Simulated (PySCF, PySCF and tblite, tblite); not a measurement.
# C₅H₄OS: a path driven as rotation about a bond, and NMR exchange, part 2 of 2

PySCF and tblite. Atoms count from 0.

## 8. Shieldings, end: PBE0/pcSseg-1

The job: settings as JSON, then the geometry in Å.

```
{"job": {"kind": "nmr", "xc": "PBE0", "basis": "pcSseg-1", "pop": false}, "charge": 0, "multiplicity": 1}
O     -2.613408     0.368637     1.567750
C     -2.059435    -0.055978     0.583623
C     -0.649150     0.046792     0.297014
C      0.024034    -0.424376    -0.807442
C      1.397830    -0.152145    -0.764548
C      1.756615     0.521450     0.368117
S      0.434133     0.836903     1.401593
H     -2.621496    -0.583517    -0.214169
H     -0.462745    -0.945316    -1.612487
H      2.093135    -0.439040    -1.532751
H      2.737616     0.850864     0.649993
```

Log:

```text
coarse grid: 10624 points
cycle   1  E = -665.6646450536  dE =  1.423e+00  |g| = 7.618e-01  |ddm| = 3.502e+00
cycle   2  E = -665.2304231221  dE =  4.342e-01  |g| = 1.643e+00  |ddm| = 3.259e+00
cycle   3  E = -665.7804869628  dE = -5.501e-01  |g| = 1.386e-01  |ddm| = 2.645e+00
cycle   4  E = -665.7825897059  dE = -2.103e-03  |g| = 1.039e-01  |ddm| = 2.521e-01
cycle   5  E = -665.7854549749  dE = -2.865e-03  |g| = 2.236e-02  |ddm| = 1.499e-01
cycle   6  E = -665.7855890413  dE = -1.341e-04  |g| = 7.134e-03  |ddm| = 3.207e-02
cycle   7  E = -665.7856001163  dE = -1.107e-05  |g| = 2.324e-03  |ddm| = 8.503e-03
cycle   8  E = -665.7856011920  dE = -1.076e-06  |g| = 8.492e-04  |ddm| = 2.957e-03
final grid: 100488 points
cycle   9  E = -665.8402605134  dE =  1.158e-06  |g| = 1.331e-02  |ddm| = 2.921e-02
cycle  10  E = -665.8401389017  dE =  1.216e-04  |g| = 2.704e-02  |ddm| = 3.901e-02
cycle  11  E = -665.8402980601  dE = -1.592e-04  |g| = 2.020e-03  |ddm| = 2.976e-02
cycle  12  E = -665.8402988902  dE = -8.301e-07  |g| = 3.698e-04  |ddm| = 2.343e-03
cycle  13  E = -665.8402989277  dE = -3.753e-08  |g| = 1.497e-04  |ddm| = 6.881e-04
cycle  14  E = -665.8402989328  dE = -5.092e-09  |g| = 5.170e-05  |ddm| = 1.788e-04
cycle  15  E = -665.8402989335  dE = -6.517e-10  |g| = 1.426e-05  |ddm| = 5.898e-05
converged SCF energy = -665.8402989335

GIAO shielding tensors (ppm)
atom      isotropic    diamagn.    paramagn.     s11        s22        s33       span
  0 O     -300.551     395.925    -696.476   -878.699   -382.448    359.495   1238.194
  1 C        2.402     241.098    -238.696    -87.637      0.866     93.977    181.614
  2 C       32.082     267.050    -234.968    -18.771      8.269    106.749    125.520
  3 C       45.971     251.146    -205.175    -33.927     14.396    157.445    191.371
  4 C       54.859     252.724    -197.865    -25.810     38.368    152.019    177.829
  5 C       41.890     260.463    -218.572    -56.157     33.979    147.850    204.007
  6 S      266.510    1056.468    -789.958    112.907    249.143    437.480    324.573
  7 H       21.575      27.302      -5.727     18.563     21.662     24.501      5.938
  8 H       24.067      31.926      -7.859     22.026     23.671     26.504      4.478
  9 H       24.386      30.418      -6.032     21.411     24.539     27.208      5.797
 10 H       23.975      30.480      -6.505     21.283     23.884     26.758      5.475
```

It took 13 s on 1 thread of AMD EPYC 7B13, shared host; peak memory 0.73 GiB.

Key values: HOMO -7.49 eV, LUMO -2.07 eV; dipole 3.94 D.

## 9. Kinetics and line shapes

The job: settings as JSON, then the geometry in Å.

```
{"job": {"smiles": "O=Cc1cccs1", "charge": 0, "mult": 1, "motion": "rotation", "what": "aryl carbonyl or vinyl", "atoms": [2, 1], "drives": [{"terms": [["t", [3, 2, 1, 0], 0.25], ["t", [3, 2, 1, 7], 0.25], ["t", [6, 2, 1, 0], 0.25], ["t", [6, 2, 1, 7], 0.25]], "by": 180, "n": 12}], "study": "path", "level": {"kind": "nmr", "xc": "PBE0", "basis": "pcSseg-1"}, "fields": [200, 250, 270], "first": 4, "seed": 660, "kind": "path"}, "charge": 0, "multiplicity": 1}
O     -2.822987    -0.822435     0.097697
C     -2.080022     0.024019     0.531020
C     -0.665836     0.107904     0.241578
C      0.087301    -0.729634    -0.548819
C      1.435920    -0.352107    -0.612195
C      1.699310     0.765094     0.126125
S      0.311111     1.377386     0.912831
H     -2.443566     0.824290     1.205034
H     -0.338527    -1.577974    -1.053335
H      2.183123    -0.879354    -1.177406
H      2.639597     1.265481     0.251505
```

Log:

```text
stationary points (kcal/mol above the start)
  n  kind          group   xTB      DFT    lowest mode
  0  minimum      Cs       0.00     0.00     126.0
  1  saddle       C1       8.34    10.65    -173.1
  2  minimum      Cs       0.41    -1.20     113.9

GFN2-xTB energies: T/K, barrier G, reaction G (kcal/mol), k forward, k back (1/s)
 150.00     7.97     0.37       15.1       52.5
 200.00     8.04     0.37   1.38e+04   3.54e+04
 250.00     8.11     0.38   8.41e+05    1.8e+06
 298.15     8.20     0.38   1.21e+07   2.31e+07
 350.00     8.31     0.39   9.41e+07   1.66e+08
 400.00     8.43     0.40   4.14e+08   6.87e+08
 500.00     8.69     0.42   3.32e+09   5.09e+09

PBE0/pcSseg-1 + D3(BJ) energies: T/K, barrier G, reaction G (kcal/mol), k forward, k back (1/s)
 150.00    10.28    -1.23     0.0065   0.000103
 200.00    10.35    -1.23       41.3       1.86
 250.00    10.42    -1.23   8.04e+03        678
 298.15    10.51    -1.22   2.44e+05   3.11e+04
 350.00    10.62    -1.21    3.4e+06   5.94e+05
 400.00    10.74    -1.20   2.26e+07   4.98e+06
 500.00    11.00    -1.18   3.25e+08   9.87e+07
```

Barriers by level (kcal/mol; entropies in cal/(mol K)). Zero-point and thermal terms come from xTB in every row. ΔG‡ leaves symmetry out; the rate counts equivalent paths (a factor of 2); effective ΔG‡, where given, is the barrier that would give that rate by Eyring's equation alone:

```csv
level,ΔE‡,with zero-point,ΔH‡,ΔS‡,ΔG‡ (298 K),ΔE of reaction,k at 298 K (1/s),effective ΔG‡
GFN2-xTB,8.34,7.90,7.57,-2.1,8.20,0.41,1.2e+07,7.79
PBE0/pcSseg-1 + D3(BJ),10.65,10.21,9.88,-2.1,10.51,-1.20,2.4e+05,10.10
```

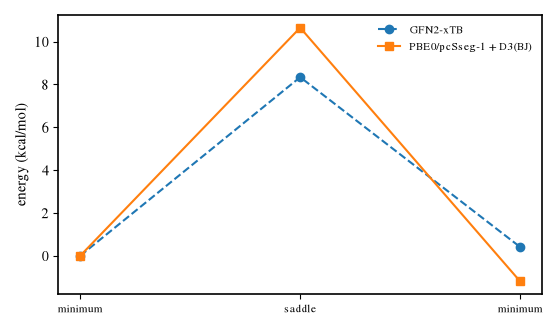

The xTB stationary points, at both levels.

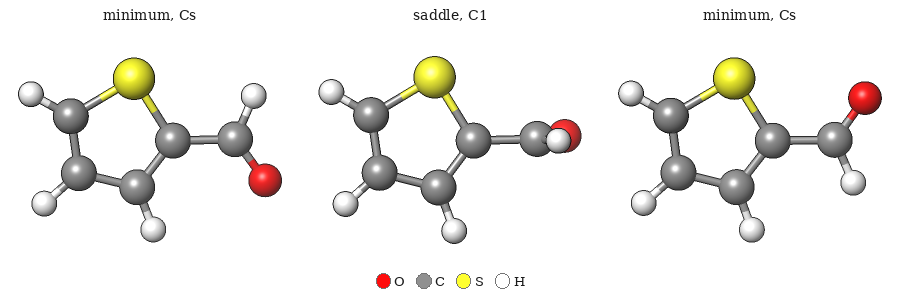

The stationary points in order.

Sites that the driver pairs across this motion, and where their lines would merge (no couplings; faster rotations, inversion at nitrogen or exchange between molecules can average them sooner):

```
nucleus        sites: shielding (ppm)  proton frequency (MHz)  spread (Hz)  coalescence (K)  lines at 298 K
    ¹³C      C3: 51.1; C3 (end): 46.0                     270          346        not given               –
    ¹⁷O  O0: -307.0; O0 (end): -300.6                     270          237        not given               –
     ¹H    H8: 23.45; H8 (end): 24.07                     270          167        not given               –
    ¹³C      C2: 34.2; C2 (end): 32.1                     270          144        not given               –
    ¹³C      C4: 53.5; C4 (end): 54.9                     270           91        not given               –
    ¹³C      C5: 42.9; C5 (end): 41.9                     270           70        not given               –
     ¹H    H7: 21.78; H7 (end): 21.58                     270           54        not given               –
    ¹³C        C1: 3.1; C1 (end): 2.4                     270           47        not given               –
```

A dash: the driver gave no coalescence for this row (it judged the minor form too scarce).

Rows that set an atom against itself at the end compare its shielding in the two forms.

Lines of quadrupolar nuclei are broad, so their coalescence could hardly be seen.

## 10. Shieldings, start: PBE0/pcSseg-1

The job: settings as JSON, then the geometry in Å.

```
{"job": {"kind": "nmr", "xc": "PBE0", "basis": "pcSseg-1", "scf": {"max_cycle": 2}, "pop": false}, "charge": 0, "multiplicity": 1}
O     -2.822987    -0.822435     0.097697
C     -2.080022     0.024019     0.531020
C     -0.665836     0.107904     0.241578
C      0.087301    -0.729634    -0.548819
C      1.435920    -0.352107    -0.612195
C      1.699310     0.765094     0.126125
S      0.311111     1.377386     0.912831
H     -2.443566     0.824290     1.205034
H     -0.338527    -1.577974    -1.053335
H      2.183123    -0.879354    -1.177406
H      2.639597     1.265481     0.251505
```

Log:

```text
final grid: 100488 points
cycle   1  E = -665.7101524077  dE =  1.429e+00  |g| = 7.831e-01  |ddm| = 3.477e+00
cycle   2  E = -665.1363149035  dE =  5.738e-01  |g| = 1.817e+00  |ddm| = 3.916e+00
SCF not converged, last energy = -665.1363149035
```

It took 2.7 s on 1 thread of AMD EPYC 7B13, shared host; peak memory 0.59 GiB.

Why it failed: The cap of 2 cycles ended the SCF at a gradient of 1.8e+00. Cure: raise the cap. Numbers from the part that failed are no properties of the molecule.

## 11. Single-point energy, saddle of leg 1: PBE0/pcSseg-1

The job: settings as JSON, then the geometry in Å.

```
{"job": {"kind": "sp", "xc": "PBE0", "basis": "pcSseg-1", "scf": {"max_cycle": 2}, "pop": false}, "charge": 0, "multiplicity": 1}
O     -2.608086    -0.751074     1.350102
C     -2.095372    -0.008547     0.563636
C     -0.648310     0.064922     0.271555
C      0.055432    -0.597071    -0.687625
C      1.429666    -0.264556    -0.686914
C      1.743916     0.644979     0.267444
S      0.373961     1.115379     1.195015
H     -2.701553     0.710084    -0.029510
H     -0.391360    -1.300620    -1.366785
H      2.142760    -0.688687    -1.370277
H      2.698945     1.075191     0.493359
```

Log:

```text
final grid: 100488 points
cycle   1  E = -665.6943489503  dE =  1.430e+00  |g| = 7.831e-01  |ddm| = 3.456e+00
cycle   2  E = -665.2532155247  dE =  4.411e-01  |g| = 1.678e+00  |ddm| = 2.333e+00
SCF not converged, last energy = -665.2532155247
```

Wall time 2.6 s (1 thread of AMD EPYC 7B13, shared host); peak memory 0.6 GiB.

Why it failed: The cap of 2 cycles ended the SCF at a gradient of 1.7e+00. Cure: raise the cap. Numbers from the part that failed are no properties of the molecule.

## 12. Shieldings, end: PBE0/pcSseg-1

The job: settings as JSON, then the geometry in Å.

```
{"job": {"kind": "nmr", "xc": "PBE0", "basis": "pcSseg-1", "scf": {"max_cycle": 2}, "pop": false}, "charge": 0, "multiplicity": 1}
O     -2.613408     0.368637     1.567750
C     -2.059435    -0.055978     0.583623
C     -0.649150     0.046792     0.297014
C      0.024034    -0.424376    -0.807442
C      1.397830    -0.152145    -0.764548
C      1.756615     0.521450     0.368117
S      0.434133     0.836903     1.401593
H     -2.621496    -0.583517    -0.214169
H     -0.462745    -0.945316    -1.612487
H      2.093135    -0.439040    -1.532751
H      2.737616     0.850864     0.649993
```

Log:

```text
final grid: 100488 points
cycle   1  E = -665.7177500167  dE =  1.425e+00  |g| = 7.681e-01  |ddm| = 3.498e+00
cycle   2  E = -665.2714958809  dE =  4.463e-01  |g| = 1.660e+00  |ddm| = 3.318e+00
SCF not converged, last energy = -665.2714958809
```

Wall time 2.8 s (1 thread of AMD EPYC 7B13, shared host); peak memory 0.59 GiB.

Diagnosis: The cap of 2 cycles ended the SCF at a gradient of 1.7e+00. Cure: raise the cap. Numbers from the part that failed are no properties of the molecule.

## 13. Second level: PBE0/pcSseg-1 + D3(BJ)

The job: settings as JSON, then the geometry in Å.

```
{"job": {"smiles": "O=Cc1cccs1", "charge": 0, "mult": 1, "motion": "rotation", "what": "aryl carbonyl or vinyl", "atoms": [2, 1], "drives": [{"terms": [["t", [3, 2, 1, 0], 0.25], ["t", [3, 2, 1, 7], 0.25], ["t", [6, 2, 1, 0], 0.25], ["t", [6, 2, 1, 7], 0.25]], "by": 180, "n": 12}], "study": "path", "level": {"kind": "nmr", "xc": "PBE0", "basis": "pcSseg-1", "bad": "too few SCF cycles", "scf": {"max_cycle": 2}}, "fields": [200, 250, 270], "first": 4, "seed": 660, "kind": "pathvar"}, "charge": 0, "multiplicity": 1}
O     -2.822987    -0.822435     0.097697
C     -2.080022     0.024019     0.531020
C     -0.665836     0.107904     0.241578
C      0.087301    -0.729634    -0.548819
C      1.435920    -0.352107    -0.612195
C      1.699310     0.765094     0.126125
S      0.311111     1.377386     0.912831
H     -2.443566     0.824290     1.205034
H     -0.338527    -1.577974    -1.053335
H      2.183123    -0.879354    -1.177406
H      2.639597     1.265481     0.251505
```

Log:

```text
stationary points (kcal/mol above the start)
  n  kind          group   xTB      DFT    lowest mode
  0  minimum      Cs       0.00     0.00     126.0
  1  saddle       C1       8.34   -73.33    -173.1
  2  minimum      Cs       0.41   -84.83     113.9

GFN2-xTB energies: T/K, barrier G, reaction G (kcal/mol), k forward, k back (1/s)
 150.00     7.97     0.37       15.1       52.5
 200.00     8.04     0.37   1.38e+04   3.54e+04
 250.00     8.11     0.38   8.41e+05    1.8e+06
 298.15     8.20     0.38   1.21e+07   2.31e+07
 350.00     8.31     0.39   9.41e+07   1.66e+08
 400.00     8.43     0.40   4.14e+08   6.87e+08
 500.00     8.69     0.42   3.32e+09   5.09e+09

PBE0/pcSseg-1 + D3(BJ) energies: T/K, barrier G, reaction G (kcal/mol), k forward, k back (1/s)
 150.00   -73.70   -84.87  1.49e+120   0.000332
 200.00   -73.64   -84.87   2.43e+93       4.46
 250.00   -73.56   -84.86    2.1e+77   1.37e+03
 298.15   -73.47   -84.86   8.87e+66   5.59e+04
 350.00   -73.36   -84.85   9.36e+58    9.8e+05
 400.00   -73.24   -84.84   1.74e+53   7.72e+06
 500.00   -72.98   -84.82   1.66e+45    1.4e+08
```

This level is unsound on purpose: too few SCF cycles. Its values are not to be used.

The study is incomplete (a stage failed or time ran out), so no barrier is given.

## 14. What came out

What follows sums up all 2 parts.

| quantity | value |
| --- | --- |
| barrier (PBE0/pcSseg-1 + D3(BJ)) | ΔE‡ 10.7, ΔG‡(298 K) 10.5 kcal/mol |
| barrier (GFN2-xTB) | ΔE‡ 8.3 kcal/mol |
| rate at 298 K | 2.4e+05 s⁻¹ |
| end of the path | -1.2 kcal/mol from the start |
| stages that failed or stayed incomplete | 4 |

What this shows: DFT puts the top 10.7 kcal/mol above the start (xTB: 8.3); the rate from the DFT barrier is 2.4e+05 s⁻¹ at 298 K. An error of 1.4 kcal/mol changes that rate tenfold.
